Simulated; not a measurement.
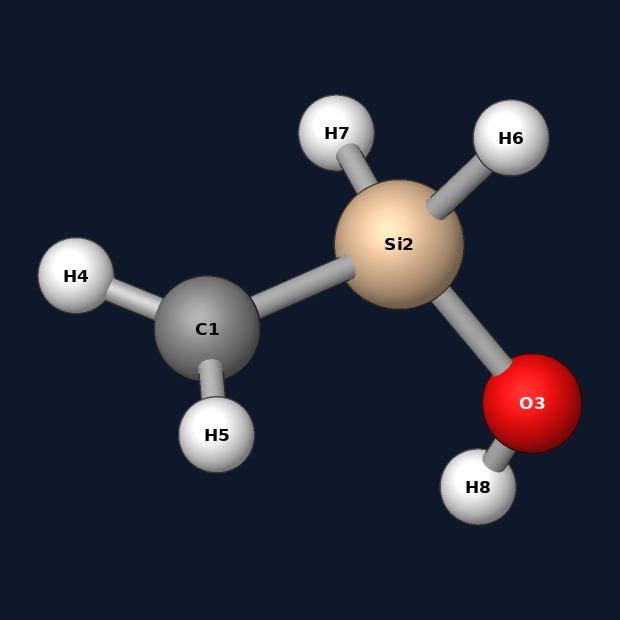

The questions are on Mulliken charges. Charge 0, doublet. The geometry was computed by an optimisation with PBE-D4/def2-SVP. No frequency run is at hand to confirm it as a minimum. Properties computed with UKS PBE-D4/def2-SVP.

### Which atom carries the highest charge (most positive or least negative)?

Si2 (0.50 e).

### And the lowest?

O3 (−0.36 e).

List the Mulliken charges.

```tsv
atom	value (e)
C1	−0.30
Si2	0.50
O3	−0.36
H4	0.08
H5	0.08
H6	−0.08
H7	−0.10
H8	0.18
```

Mulliken values depend strongly on the basis set and can even reverse the polarity of a bond.

Run time: the run behind this (8 atoms in its input) took 23 s (wall time) on 4 threads (processor not recorded). The program was a development build.
